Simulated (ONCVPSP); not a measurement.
# Sb: generating and testing an ONCV potential

Aim: build the potential from the settings below, then test how well it stands in for the atom: other configurations, scattering, ghost states and the plane-wave cutoff that it needs.

Program: ONCVPSP 4.0.1.1 (patched build). Reference atom: PBE, scalar-relativistic, spherical and spin-unpolarised. All values are calculated.

**1. Starting point**

Typed settings, in words:

| Quantity | Value |
| --- | --- |
| element | antimony (Sb, Z = 51) |
| type | optimised norm-conserving Vanderbilt (ONCV) |
| frozen core | [Kr] |
| valence charge | 15 |
| reference configuration | 4d10 5s2 5p3 |
| partial waves | 5s: rc 1.80 bohr, ncon 4, nbas 7, qcut 3.2 1/bohr, 1 projector; 5p: rc 1.85 bohr, ncon 4, nbas 7, qcut 4.6 1/bohr, 2 projectors, debl 2.8 Ha; 4d: rc 1.35 bohr, ncon 4, nbas 9, qcut 10.4 1/bohr, 2 projectors, debl 1.8 Ha |
| local potential | polynomial inside 0.95 bohr (lpopt 5, dvloc0 0 Ha) |
| core correction | not asked for |

An earlier all-electron run gives the scale for the radii.

All-electron outer shells of the reference configuration (PBE, scalar-relativistic, ld1.x):

| shell | level (eV) | outermost node (bohr) | outermost maximum (bohr) |
| --- | --- | --- | --- |
| 4s | -148.83 | 0.39 | 0.73 |
| 4p | -101.79 | 0.39 | 0.76 |
| 4d | -33.51 | 0.38 | 0.84 |
| 5s | -12.83 | 0.95 | 1.90 |
| 5p | -4.83 | 1.04 | 2.35 |

**2. Generating the potential**

The input, Sb.dat:

```
# ATOM AND REFERENCE CONFIGURATION
# atsym  z   nc   nv     iexc    psfile
  Sb 51.00    8    3        4      upf
#
#   n    l    f
    1    0    2.00
    2    0    2.00
    2    1    6.00
    3    0    2.00
    3    1    6.00
    3    2   10.00
    4    0    2.00
    4    1    6.00
    4    2   10.00
    5    0    2.00
    5    1    3.00
#
# PSEUDOPOTENTIAL AND OPTIMIZATION
# lmax
    2
#
#   l,   rc,      ep,       ncon, nbas, qcut
    0    1.80    0.00    4    7    3.20
    1    1.85    0.00    4    7    4.60
    2    1.35    0.00    4    9   10.40
#
# LOCAL POTENTIAL
# lloc, lpopt,  rc(5),   dvloc0
    4    5    0.95    0.00
#
# VANDERBILT-KLEINMAN-BYLANDER PROJECTORs
# l, nproj, debl
    0    1    2.20
    1    2    2.80
    2    2    1.80
#
# MODEL CORE CHARGE
# icmod, fcfact, rcfact
    0    0.00    0.00
#
# LOG DERIVATIVE ANALYSIS
# epsh1, epsh2, depsh
   -3.00    5.00    0.02
#
# OUTPUT GRID
# rlmax, drl
    6.00    0.01
#
# TEST CONFIGURATIONS
# ncnf
    4
# nvcnf
#   n    l    f
    3
    4    2   10.00
    5    0    2.00
    5    1    2.00
#
    3
    4    2   10.00
    5    0    2.00
    5    1    1.00
#
    3
    4    2   10.00
    5    0    2.00
    5    1    0.00
#
    3
    4    2    9.00
    5    0    2.00
    5    1    3.00
#
```

Started as:

```bash
$ oncvpsp.x < Sb.dat > Sb.out
```

Output in Sb.out (without the consistency checks and plot data):

```text
ONCVPSP  (Optimized Norm-Conservinng Vanderbilt PSeudopotential)
scalar-relativistic version 4.0.1.1, modified

#   n    l    f        energy (Ha)
    1    0    2.00    -1.1137177E+03
    2    0    2.00    -1.6947481E+02
    2    1    6.00    -1.5214197E+02
    3    0    2.00    -3.3226150E+01
    3    1    6.00    -2.7576610E+01
    3    2   10.00    -1.8957814E+01
    4    0    2.00    -5.4695594E+00
    4    1    6.00    -3.7406078E+00
    4    2   10.00    -1.2313839E+00
    5    0    2.00    -4.7152657E-01
    5    1    3.00    -1.7742736E-01

Reference configufation results
  iterations    25
  all-electron total energy (Ha)   -6.48145081D+03

Begin loop to  construct optimized pseudo wave functions
and semi-local pseudopoentials for all angular momenta

Calculating optimized projector #   1

 for l=   0

    Fraction of norm inside rc  0.315306
    Optimizing pswf for qcut=   3.19 a_B^-1,  ecut=   5.10 Ha
    Residual kinetic energy error=  6.58D-03 Ha

    Energy error per electron        Cutoff
         Ha          eV             Ha
         0.01000     0.27211        4.67
         0.00100     0.02721       12.03
         0.00010     0.00272       27.59
         0.00001     0.00027       33.16

   Wellstate for l =  1  n =  7
     eigenvalue =   2.6226
     asymptotic potential =   3.1226
     half-point radius =  3.7811

Calculating optimized projector #   1

 for l=   1

    Fraction of norm inside rc  0.152322
    Optimizing pswf for qcut=   4.61 a_B^-1,  ecut=  10.63 Ha
    Residual kinetic energy error=  5.43D-04 Ha

    Energy error per electron        Cutoff
         Ha          eV             Ha
         0.01000     0.27211        1.77
         0.00100     0.02721        6.15
         0.00010     0.00272       37.77
         0.00001     0.00027       47.38

Calculating optimized projector #   2

 for l=   1

    Fraction of norm inside rc  0.119565
    Optimizing pswf for qcut=   4.61 a_B^-1,  ecut=  10.63 Ha
    Residual kinetic energy error=  4.30D-02 Ha

    Energy error per electron        Cutoff
         Ha          eV             Ha
         0.01000     0.27211       33.78
         0.00100     0.02721       57.27
         0.00010     0.00272       66.06
         0.00001     0.00027      101.04

   Wellstate for l =  2  n =  5
     eigenvalue =   0.5686
     asymptotic potential =   1.0686
     half-point radius =  3.4009

Calculating optimized projector #   1

 for l=   2

    Fraction of norm inside rc  0.807994
    Optimizing pswf for qcut=  10.40 a_B^-1,  ecut=  54.05 Ha
    Residual kinetic energy error=  7.80D-06 Ha

    Energy error per electron        Cutoff
         Ha          eV             Ha
         0.01000     0.27211       34.64
         0.00100     0.02721       42.07
         0.00010     0.00272       47.94
         0.00001     0.00027       53.80

Calculating optimized projector #   2

 for l=   2

    Fraction of norm inside rc  0.068801
    Optimizing pswf for qcut=  10.40 a_B^-1,  ecut=  54.05 Ha
    Residual kinetic energy error=  3.18D-06 Ha

    Energy error per electron        Cutoff
         Ha          eV             Ha
         0.01000     0.27211       29.16
         0.00100     0.02721       38.36
         0.00010     0.00272       45.65
         0.00001     0.00027       51.42

Construct Vanderbilt / Kleinmman-Bylander projectors

B matrix Hermiticity error, ll=   1
   1   2   -1.5659E-04

  Orthonormal projector coefficients  1.4900E+01  2.5147E+00

B matrix Hermiticity error, ll=   2
   1   2    2.6673E-04

  Orthonormal projector coefficients  3.9921E+01  2.4583E+00

Pseudoatom total energy  -80.305253

Diagnostic tests using Vanderbilt-Kleinman-Bylander pseudopotentials
  1 or more projectors used as specified by nproj input data

   l    rcore       rmatch      e in        delta e   norm test  slope test

   0   1.8092840   1.8642178  -0.4715266  -0.0000020   1.0000007   0.9999126

   1   1.8530992   1.9093633  -0.1774274   0.0000025   1.0000705   1.0000602
   1   1.8530992   1.9093633   2.6225726   0.0000042   1.0002492   1.0002492

   2   1.3576995   1.3989222  -1.2313839   0.0001825   1.0001265   1.0002648
   2   1.3576995   1.3989222   0.5686161   0.0004339   1.0003631   1.0003631

 Testing for bound ghosts
   n   l    E NL Schr. Eq   E Basis Diag.   E Cutoff

       0                      -13.054775     38.07  WARNING - GHOST(-)
   1   0       -0.471529       -0.467338     38.07

       1                       -0.663637     63.95  WARNING - GHOST(-)
   2   1       -0.177425       -0.156363     63.95

   3   2       -1.231201       -1.230951    240.85

 Testing for highly-localized positive-energy ghosts
       l    <radius>/rc     E Basis Diag.   E Cutoff

       2        0.623301       70.503772    240.85  WARNING - GHOST(+)

Test configuration 0

   n   l     f        eae           eps        diff
   1   0  2.0000-1113.71769235
   2   0  2.0000 -169.47480926
   2   1  6.0000 -152.14197159
   3   0  2.0000  -33.22614957
   3   1  6.0000  -27.57660970
   3   2 10.0000  -18.95781436
   4   0  2.0000   -5.46955942
   4   1  6.0000   -3.74060781
   4   2 10.0000   -1.23138386   -1.23120140    1.82D-04
   5   0  2.0000   -0.47152657   -0.47152853   -1.96D-06
   5   1  3.0000   -0.17742736   -0.17742487    2.48D-06

    Total energies and differences
      AE_ref= -6.48145081D+03  AE_tst= -6.48145081D+03  dif=  0.00D+00
      PS_ref= -8.03052530D+01  PS_tst= -8.03052530D+01  dif=  1.28D-13
      PSP excitation error= -1.28D-13

Test configuration 1

   n   l     f        eae           eps        diff
   1   0  2.0000-1114.03413789
   2   0  2.0000 -169.78975401
   2   1  6.0000 -152.45709383
   3   0  2.0000  -33.54052377
   3   1  6.0000  -27.89099726
   3   2 10.0000  -19.27218047
   4   0  2.0000   -5.78291286
   4   1  6.0000   -4.05387737
   4   2 10.0000   -1.54373569   -1.54180802    1.93D-03
   5   0  2.0000   -0.75847059   -0.75842000    5.06D-05
   5   1  2.0000   -0.44074538   -0.44072767    1.77D-05

    Total energies and differences
      AE_ref= -6.48145081D+03  AE_tst= -6.48114516D+03  dif=  3.06D-01
      PS_ref= -8.03052530D+01  PS_tst= -7.99995204D+01  dif=  3.06D-01
      PSP excitation error= -7.88D-05

Test configuration 2

   n   l     f        eae           eps        diff
   1   0  2.0000-1114.40503870
   2   0  2.0000 -170.15759820
   2   1  6.0000 -152.82527887
   3   0  2.0000  -33.90719696
   3   1  6.0000  -28.25769439
   3   2 10.0000  -19.63884373
   4   0  2.0000   -6.14729266
   4   1  6.0000   -4.41798677
   4   2 10.0000   -1.90576267   -1.90046311    5.30D-03
   5   0  2.0000   -1.08105357   -1.08056392    4.90D-04
   5   1  1.0000   -0.73798249   -0.73754668    4.36D-04

    Total energies and differences
      AE_ref= -6.48145081D+03  AE_tst= -6.48055833D+03  dif=  8.92D-01
      PS_ref= -8.03052530D+01  PS_tst= -7.94127136D+01  dif=  8.93D-01
      PSP excitation error= -5.64D-05

Test configuration 3

   n   l     f        eae           eps        diff
   1   0  2.0000-1114.82081685
   2   0  2.0000 -170.56853830
   2   1  6.0000 -153.23674348
   3   0  2.0000  -34.31627465
   3   1  6.0000  -28.66680760
   3   2 10.0000  -20.04791085
   4   0  2.0000   -6.55256835
   4   1  6.0000   -4.82272418
   4   2 10.0000   -2.30697675   -2.29621002    1.08D-02
   5   0  2.0000   -1.42976855   -1.42785208    1.92D-03

    Total energies and differences
      AE_ref= -6.48145081D+03  AE_tst= -6.47966114D+03  dif=  1.79D+00
      PS_ref= -8.03052530D+01  PS_tst= -7.85163808D+01  dif=  1.79D+00
      PSP excitation error=  7.95D-04

Test configuration 4

psatom: WARNING lschvkbb convergence error n,l,iter=   1   0  35
ea(ii),et,emin,emax -6.954864E-01 -7.045123E-01 -7.045123E-01 -7.045123E-01
run_config: WARNING for fully non-local PS atom, stg. 1
 WARNING no output for configuration 5
```

It took 2.6 s on 1 thread of AMD EPYC 9R45, shared host.

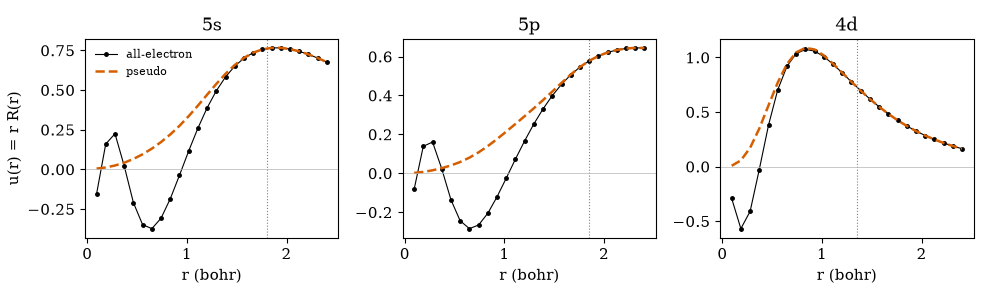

Bound waves of the atom and their pseudo partners (5s, 5p, 4d), with the matching radii dotted. The curves join 26 sampled radii, too few to resolve the innermost nodes.

**3. Transferability, from the output's test configurations**

1 test gave no usable energy difference (4d9 5s2 5p3).

Energies count from the reference configuration 4d10 5s2 5p3; the error is all-electron less pseudo.

| valence configuration | charge | ΔE all-electron (eV) | error AE − PS (meV) |
| --- | --- | --- | --- |
| 4d10 5s2 5p2 | +1 | 8.317 | -2.1 |
| 4d10 5s2 5p1 | +2 | 24.286 | -1.5 |
| 4d10 5s2 5p0 | +3 | 48.699 | +22 |

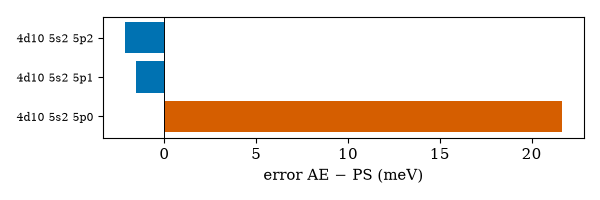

Error of the potential in each test configuration.

**4. Scattering by logarithmic derivatives**

Taken from the files of the generation run. The phase is arctan(r·R′/R) of the radial function R, unwrapped, with energies in Ha. A pole is an energy at which the radial function vanishes at the test radius. The pseudo phase is shifted by a multiple of π to meet the all-electron one at the reference energy. Levels narrower than the energy grid can be missing from the poles. The last column is the largest difference on the grid between −0.5 and +0.5 Ha.

```tsv
channel	radius (bohr)	reference (Ha)	poles AE	poles PS	window around the reference with phases within 0.05 rad (Ha)	largest difference near zero (rad)
s	1.83	-0.47	2.43	1.00, 3.68	below 0.5	0.030
p	1.88	-0.18	3.21	-0.67, 3.21	above -0.6	0.002
d	1.37	-1.23	-0.01	-0.00	the whole range	0.000
```

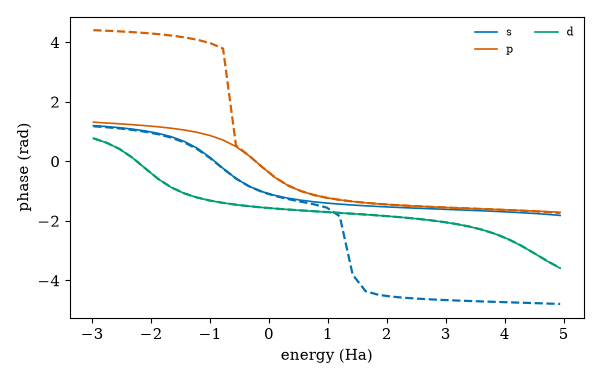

Phases by channel: all-electron solid, pseudo dashed.

**5. Plane-wave cutoff and ghosts**

From the same output: the cutoffs (Ha) at which the residual kinetic energy of the hardest occupied pseudo-wave falls to 1 and 0.1 mHa per electron are 42 Ha and 48 Ha.

The program's own ghost test: GHOST(-) flagged for s at -355.2 eV, p at -18.1 eV; GHOST(+) flagged for d at 1918.5 eV.

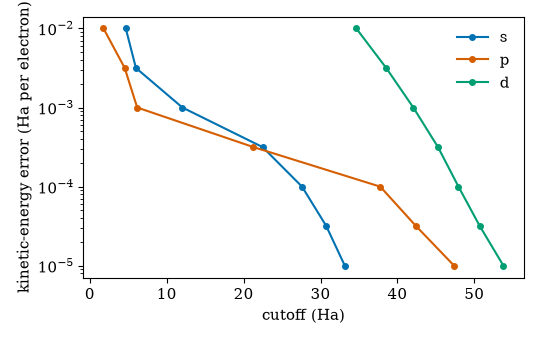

Convergence profile of the first projector's wave in each channel.

**6. Outcome**

```
                                                quantity                                        value
  cutoffs for 1 and 0.1 mHa per electron, occupied waves                              42 Ha and 48 Ha
                                            bound ghosts              s at -355.24 eV, p at -18.06 eV
                                          GHOST(+) flags                                 d at 1919 eV
                            largest test error (AE − PS)  +22 meV, for 4d10 5s2 5p0 (1 test unsolved)
largest phase difference near zero energy, channels read                                    0.030 rad
```

In words: A bound ghost (s, p) makes it unfit for use: electrons can fall into a state that the atom doesn't have. By total energies transferability is good where solved: the largest error is 22 meV on 48.7 eV, for 4d10 5s2 5p0. Atomic tests can pass in spite of a ghost, since they solve only for the levels asked. Of the tests 1 gave no usable energy difference, which is a warning in itself. The potential is hard: the looser tolerance needs 42 Ha. At the looser tolerance the 4d wave is the slowest; 5s needs 12 Ha. Near zero energy the largest phase difference among the channels read is 0.03 rad, in the s channel (at the energies tabulated). The pseudo curves have poles with no partner nearby in the atom's: s at 1.00 Ha, p at -0.67 Ha. At positive energy that is a spurious or a displaced resonance. The program also flags highly localised states, GHOST(+) (d). These are tests on the free atom; a crystal test is still owed.
